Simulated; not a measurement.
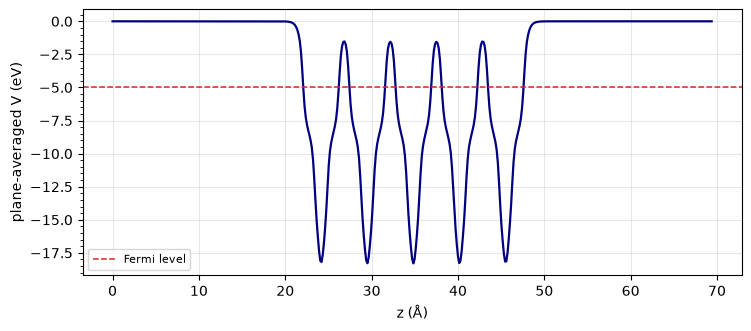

PtSe$_{2}$. Plane average of the electrostatic potential (local pseudopotential plus Hartree) felt by an electron across the slab.

Computed with DFT r2SCAN+rVV10, scalar-relativistic, plane waves, PAW.

```cif
data_structure
_symmetry_space_group_name_H-M 'P 1'
_symmetry_Int_Tables_number 1
_cell_length_a 3.7156
_cell_length_b 3.7156
_cell_length_c 69.5200
_cell_angle_alpha 90.000
_cell_angle_beta 90.000
_cell_angle_gamma 120.000
_cell_volume 831.19
loop_
_atom_site_label
_atom_site_type_symbol
_atom_site_fract_x
_atom_site_fract_y
_atom_site_fract_z
_atom_site_occupancy
Se1 Se 0.66667 0.33333 0.12107 1
Pt1 Pt 0.00000 0.00000 0.14003 1
Se2 Se 0.33333 0.66667 0.15869 1
Se3 Se 0.66667 0.33333 0.19819 1
Pt2 Pt 0.00000 0.00000 0.21698 1
Se4 Se 0.33333 0.66667 0.23577 1
Se5 Se 0.66667 0.33333 0.27508 1
Pt3 Pt 0.00000 0.00000 0.29387 1
Se6 Se 0.33333 0.66667 0.31267 1
Se7 Se 0.66667 0.33333 0.35197 1
Pt4 Pt 0.00000 0.00000 0.37076 1
Se8 Se 0.33333 0.66667 0.38956 1
Se9 Se 0.66667 0.33333 0.42905 1
Pt5 Pt 0.00000 0.00000 0.44771 1
Se10 Se 0.33333 0.66667 0.46667 1
```

How far above the Fermi level of the calculation is the vacuum level?

Answer. 4.9 eV.

What are the slab's thickness and the vacuum gap?

Answer. The outermost nuclei are 24.0 Å apart, in 15 atomic planes; the vacuum between periodic images is 45.5 Å wide.

Timing: the r2SCAN+rVV10 cell relaxation behind this (15 atoms in its input) took 6.3 min of wall time on 8 threads of Intel Xeon Platinum 8488C (Sapphire Rapids), with a peak memory of 8.2 GiB. Launch command: `dft run input.yaml --threads 8 --pin off --max-ram 24576MiB --backend cpu --events-out ev --progress --plain --runs-dir out`. The host was shared with other jobs. The program was a development build.
